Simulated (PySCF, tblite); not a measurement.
# C2H4AuCl: geometry, vibrations, single-point energies

Wanted: geometry, vibrations, single-point energies for C2H4AuCl (`[Cl][Au]1<-[CH2]=[CH2]->1`).

Computed with tblite 0.8.0 and PySCF 2.14.0 and routines of our own; the level stands in each step. Atoms count from 0.

3 further runs of the same task are left out: 3 for a known fault of the program.

## 1. The starting structure

8 atoms, charge 0, multiplicity 1; geometry from: start built from the parent or by distance geometry.

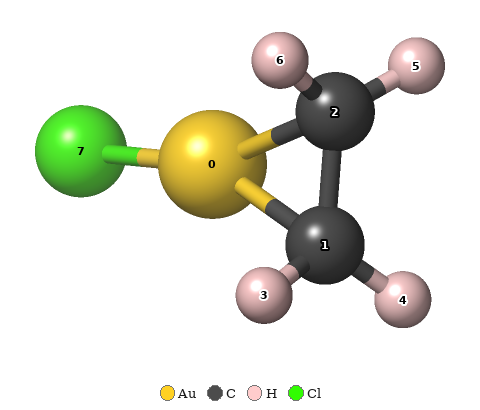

The starting geometry (gold amber, carbon dark grey, hydrogen pink, chlorine green); sticks join atoms by distance alone.

## 2. Relaxing the molecule with GFN2-xTB

What the job is given:

```
{"job": {"kind": "relax", "xc": "GFN2-xTB", "basis": "xTB"}, "charge": 0, "multiplicity": 1}
Au     0.016600    -0.004100    -1.322200
C     -0.631300     0.305500     0.667100
C      0.637200    -0.306900     0.692800
H     -0.723600     1.370200     0.851800
H     -1.513600    -0.290400     0.880600
H      0.709100    -1.360500     0.858900
H      1.509900     0.289300     0.859800
Cl     0.013800     0.015600    -3.537900
```

Started as:

```bash
$ OMP_NUM_THREADS=1 python redox_run.py task.json out
```

The driver reads the jobs from task.json and runs them one after another.

Standard output:

```text
step      E/eV     max force
  0    -400.79642    1.750
  1    -400.81944    0.751
  2    -400.82600    0.149
  3    -400.82728    0.122
  4    -400.82797    0.064
  5    -400.82820    0.050
  6    -400.82848    0.045
  7    -400.82863    0.047
  8    -400.82874    0.030
  9    -400.82881    0.023
 10    -400.82886    0.024
 11    -400.82889    0.015
 12    -400.82890    0.008
```

Relaxation path:

```csv
step,energy from step 0 (eV),largest force (eV/Å)
0,0.0000,1.7497
1,-0.0230,0.7514
2,-0.0296,0.1489
3,-0.0309,0.1224
4,-0.0315,0.0637
5,-0.0318,0.0501
6,-0.0321,0.0449
7,-0.0322,0.0474
8,-0.0323,0.0302
9,-0.0324,0.0230
10,-0.0324,0.0242
11,-0.0325,0.0152
12,-0.0325,0.0081
```

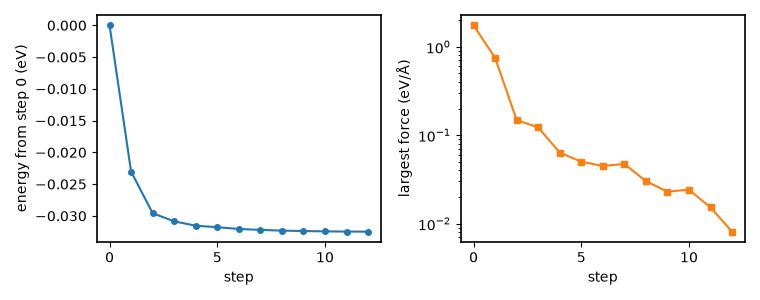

Energy and largest force along the relaxation.

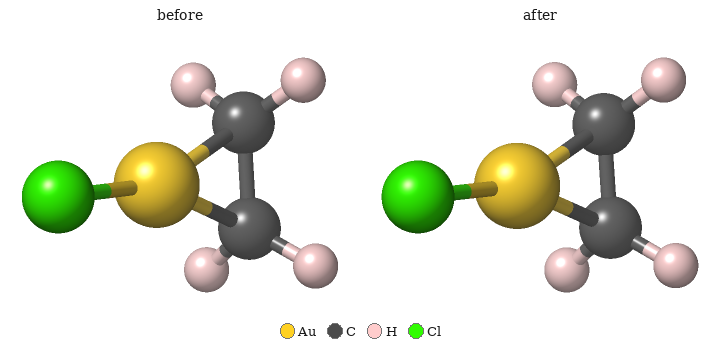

Before and after, at one scale.

Distances of close pairs at the start and the end, largest changes first:

```csv
bond,before (Å),after (Å),change (Å)
C1–C2,1.409,1.376,-0.033
Au0–Cl7,2.216,2.226,+0.010
C2–H5,1.069,1.079,+0.010
C2–H6,1.070,1.079,+0.009
Au0–C2,2.130,2.123,-0.007
C1–H4,1.086,1.079,-0.007
Au0–C1,2.115,2.122,+0.007
C1–H3,1.085,1.079,-0.006
```

The end geometry stands in the next job.

## 3. Vibrational analysis with GFN2-xTB

What the job is given:

```
{"job": {"kind": "ir", "xc": "GFN2-xTB", "basis": "xTB"}, "charge": 0, "multiplicity": 1}
Au     0.004624     0.000555    -1.323281
C     -0.619887     0.299490     0.682107
C      0.619539    -0.297904     0.686227
H     -0.720479     1.359400     0.857297
H     -1.510264    -0.282234     0.863960
H      0.718642    -1.356500     0.870205
H      1.510884     0.283708     0.863835
Cl     0.015064     0.012320    -3.549471
```

Standard output:

```text
mode    cm-1     km/mol
  1      83.1      0.66
  2     102.7      0.58
  3     272.6     19.06
  4     334.8      0.66
  5     361.4      0.28
  6     576.3      2.20
  7     825.7      3.04
  8     946.6     18.60
  9     979.3      0.00
 10     984.1      0.13
 11    1173.0      0.00
 12    1310.3     19.60
 13    1405.1      1.66
 14    1536.2     17.59
 15    3079.0      5.54
 16    3079.3      3.07
 17    3096.2      0.00
 18    3116.7     13.67
ZPE 139.139  H(298)-E 157.167  G(298)-E 59.099 kJ/mol  S 328.92 J/(mol K)
```

Which atoms move in the most intense modes:

```csv
cm⁻¹,km/mol,atoms
273,19.1,"Cl7 55 %, C2 21 %, C1 20 %"
826,3.0,"H6 24 %, H3 24 %, H4 24 %, H5 24 %"
947,18.6,"H5 19 %, H4 19 %, H6 18 %, H3 18 %"
1310,19.6,"C2 18 %, C1 18 %, H4 16 %, H5 16 %"
1536,17.6,"C2 29 %, C1 29 %, H5 10 %, H6 10 %"
3079,5.5,"H6 39 %, H5 37 %"
3079,3.1,"H3 38 %, H4 38 %"
3117,13.7,"H3 23 %, H4 23 %, H5 22 %, H6 22 %"
```

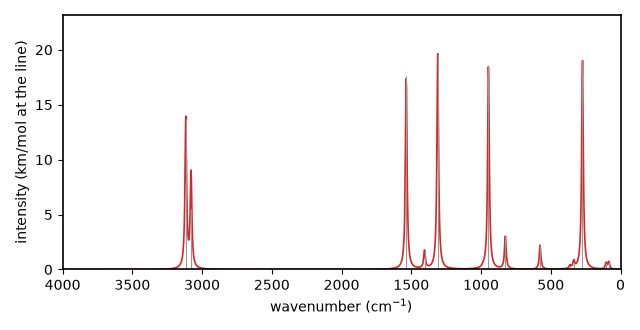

The infrared spectrum from these modes, unscaled. Lines are broadened to a width of 14 cm⁻¹ (Lorentzian).

## 4. Relaxing the molecule at PBE0-D3(BJ)/def2-SVP

Settings changed since step 3:

```diff
@@ -1,2 +1,2 @@
-{"job": {"kind": "ir", "xc": "GFN2-xTB", "basis": "xTB"}, "charge": 0, "multiplicity": 1}
+{"job": {"xc": "PBE0", "basis": "def2-SVP", "d3": "d3bj", "grid": 1, "kind": "geom"}, "charge": 0, "multiplicity": 1}
 Au     0.004624     0.000555    -1.323281
```

Standard output:

```text
step   0  E = -674.13624078  max force = 0.013806
step   1  E = -674.13752452  max force = 0.010829
step   2  E = -674.13819694  max force = 0.000915
step   3  E = -674.13820589  max force = 0.000094
optimisation converged
```

Run time: 18 s. Hardware: 1 thread of Arm Neoverse V1, shared host.

Along the way:

```csv
step,energy from step 0 (eV),largest force component (eV/Å)
0,0.0000,0.7099
1,-0.0349,0.5568
2,-0.0532,0.0471
3,-0.0535,0.0048
```

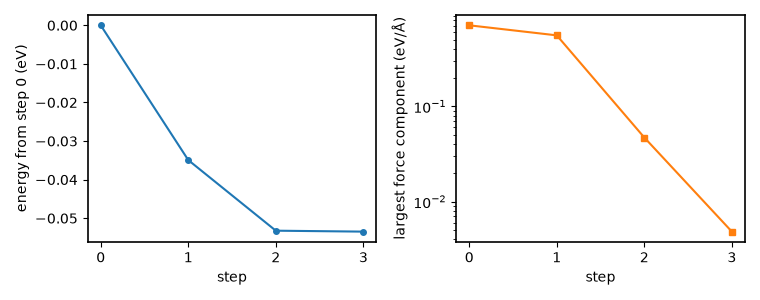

Energy and force, step by step.

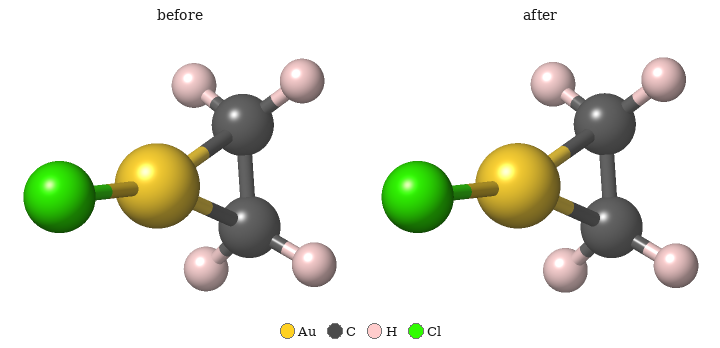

The geometry before (left) and after (right).

Distances of close pairs at the start and the end, largest changes first:

```csv
bond,before (Å),after (Å),change (Å)
Au0–Cl7,2.226,2.266,+0.040
Au0–C1,2.122,2.158,+0.037
Au0–C2,2.123,2.158,+0.036
C1–H3,1.079,1.095,+0.016
C1–H4,1.079,1.095,+0.016
C2–H5,1.079,1.095,+0.016
C2–H6,1.079,1.095,+0.016
C1–C2,1.376,1.386,+0.011
```

The final coordinates are the input of the step that follows.

```csv
at the end point,value
point group (found at 0.08 Å tolerance),C2v
"rotational constants (GHz, main isotopes)","23.664, 1.680, 1.603"
dipole moment (D),5.68
```

## 5. Single point (C₂H₄AuCl): BP86-D3(BJ)/ma-def2-SVP

Geometry: PBE0-D3(BJ)/def2-SVP.

What the job is given:

```
{"job": {"kind": "sp", "xc": "BP86", "basis": "ma-def2-SVP", "d3": "d3bj", "grid": 2}, "charge": 0, "multiplicity": 1}
Au     0.005507     0.003363    -1.329290
C     -0.625392     0.303407     0.712726
C      0.623149    -0.299442     0.716401
H     -0.727888     1.383650     0.856533
H     -1.535263    -0.288605     0.853245
H      0.724629    -1.379829     0.859841
H      1.532155     0.292373     0.863167
Cl     0.013378     0.005306    -3.595718
```

Standard output:

```text
coarse grid: 35504 points
cycle   1  E = -673.2898071242  dE = -1.024e+01  |g| = 2.113e+00  |ddm| = 1.119e+01
cycle   2  E = -650.5983061413  dE =  2.269e+01  |g| = 5.558e+00  |ddm| = 1.329e+02
cycle   3  E = -674.0270282632  dE = -2.343e+01  |g| = 1.354e+00  |ddm| = 1.334e+02
cycle   4  E = -673.1414030526  dE =  8.856e-01  |g| = 2.172e+00  |ddm| = 4.184e+00
cycle   5  E = -674.5092521160  dE = -1.368e+00  |g| = 5.191e-01  |ddm| = 4.787e+00
cycle   6  E = -674.5749862641  dE = -6.573e-02  |g| = 2.589e-01  |ddm| = 1.533e+00
cycle   7  E = -674.5935179275  dE = -1.853e-02  |g| = 4.299e-02  |ddm| = 5.223e-01
cycle   8  E = -674.5938070756  dE = -2.891e-04  |g| = 2.080e-02  |ddm| = 7.951e-02
cycle   9  E = -674.5939376351  dE = -1.306e-04  |g| = 3.399e-03  |ddm| = 6.970e-02
cycle  10  E = -674.5939405412  dE = -2.906e-06  |g| = 1.048e-03  |ddm| = 5.251e-03
final grid: 71240 points
cycle  11  E = -674.5939058737  dE =  4.692e-07  |g| = 1.715e-03  |ddm| = 6.891e-03
cycle  12  E = -674.5939025146  dE =  3.359e-06  |g| = 3.638e-03  |ddm| = 1.214e-02
cycle  13  E = -674.5939067797  dE = -4.265e-06  |g| = 4.181e-04  |ddm| = 8.645e-03
cycle  14  E = -674.5939068167  dE = -3.702e-08  |g| = 1.532e-04  |ddm| = 5.870e-04
cycle  15  E = -674.5939068228  dE = -6.085e-09  |g| = 2.389e-05  |ddm| = 2.649e-04
converged SCF energy = -674.5939068228
```

It took 11 s on 1 thread of Arm Neoverse V1, shared host.

The fields below are evaluated on a grid from the run's orbitals.

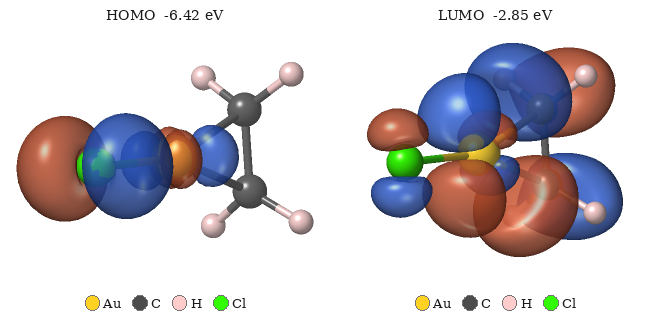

BP86/ma-def2-SVP orbitals near the gap, drawn at the value that encloses 70 % of each; the two colours are the two signs.

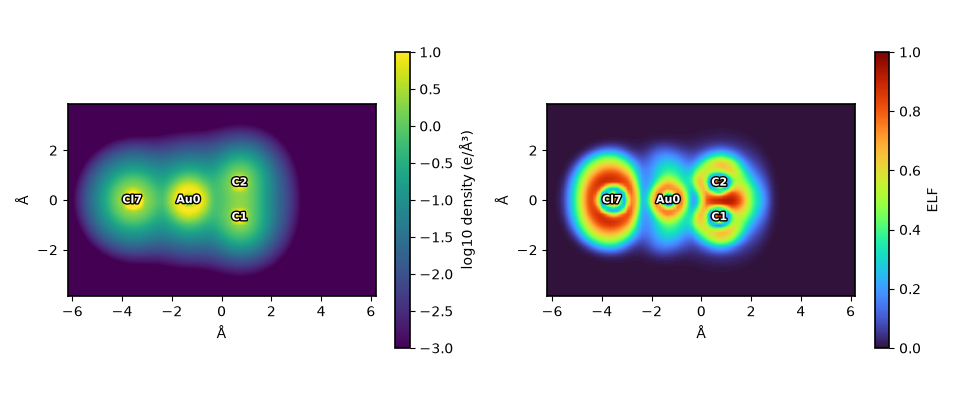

Density (left) and ELF (right) in a plane through or near 4 of the atoms.

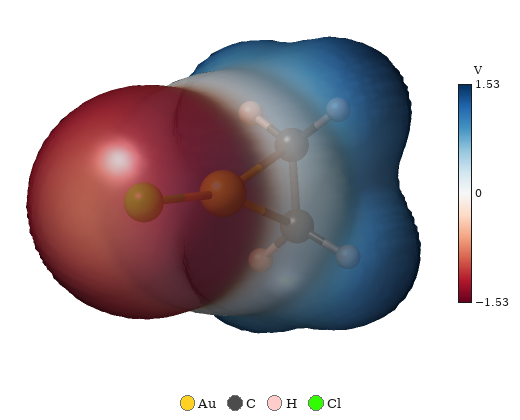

Electrostatic potential on the surface of density 0.002 e/bohr³; red is low, blue high. It runs from -1.34 V near Cl7 to 1.53 V near H4.

(Continued in part 2 of 2.)
